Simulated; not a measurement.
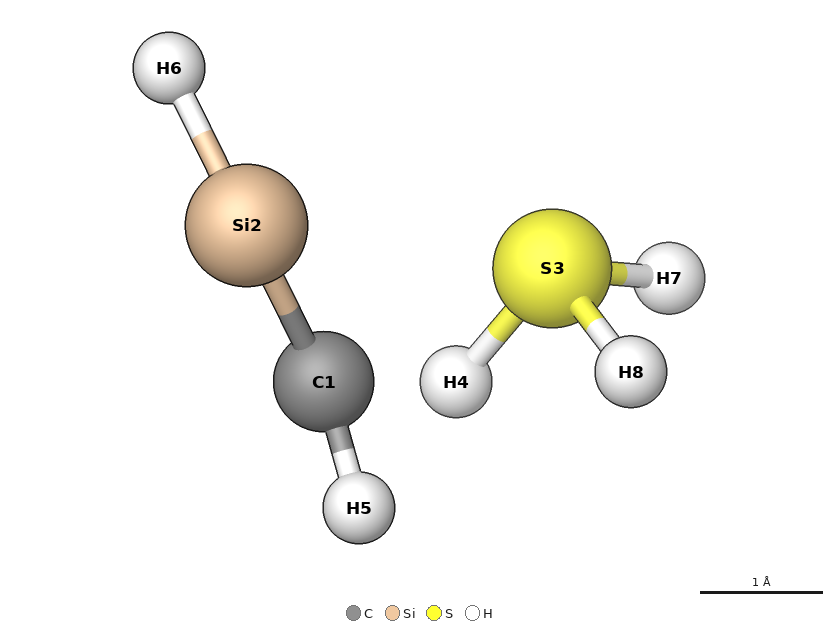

Numbered structure. Charge +1, singlet. The computed structure is the end point of a PBE0-D4/def2-TZVP optimisation. No frequency run is at hand to confirm it as a minimum.

Question: What is the geometry at Si2?

Answer: Si2 has 2 neighbours (C1 at 1.63, H6 at 1.48 Å); the arrangement is bent.

Question: What is the geometry at S3?

Answer: S3 has 3 neighbours (H4 at 1.35, H7 at 1.37, H8 at 1.35 Å); the arrangement is trigonal pyramidal.

Question: How are the neighbours of atom 1 arranged?

Answer: C1 has 2 neighbours (Si2 at 1.63, H5 at 1.08 Å); the arrangement is bent.

Run time: the PBE0-D4/def2-TZVP run behind this (8 atoms in its input) took 29 s on 2 threads of Arm Neoverse V1. The host was shared with other jobs. The program was a development build.
